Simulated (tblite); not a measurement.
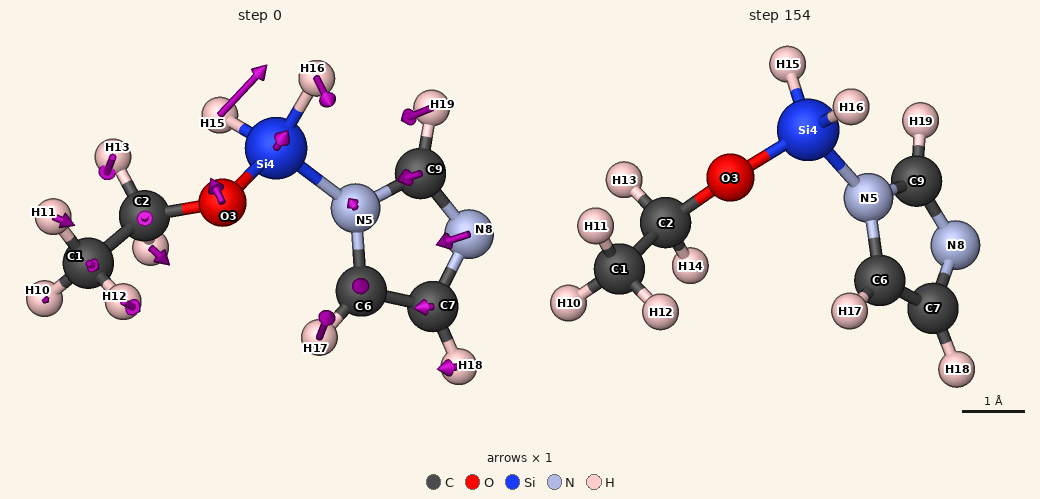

The structure of C5H10N2OSi before (left) and after (right) a relaxation, at one scale. The purple arrows give the displacements, at their true length.

A ball-and-stick model, seen at a tilt.

These are results of tblite 0.8.0, GFN2-xTB geometry optimisation, gas phase, not measurements. 

### Describe what moved and what it gained.

Over 154 geometry steps the energy falls by 22.3 kcal/mol. H15 moves most after the best rigid fit: 1.20 Å. Largest moves by element: H 1.20 Å, N 0.66 Å, C 0.53 Å, O 0.52 Å, Si 0.48 Å. Among the contacts that change: O3–Si4 1.738 → 1.608 Å, N8–C9 1.348 → 1.297 Å, Si4–H16 1.487 → 1.452 Å, C2–O3 1.377 → 1.407 Å. Bond angles that change, for instance: C2–O3–Si4 106.7° → 132.7°, H15–Si4–H16 108.7° → 117.4°, N5–Si4–H15 111.4° → 103.6°. Groups turn about Si4–N5 by about 55°, O3–Si4 by about 50°, C1–C2 by about 35°.

Cost: the GFN2-xTB geometry optimisation behind this (19 atoms in its input) took 3 s of wall time on one thread of AMD EPYC, with a peak memory of 0.18 GiB. The host was shared with other jobs.
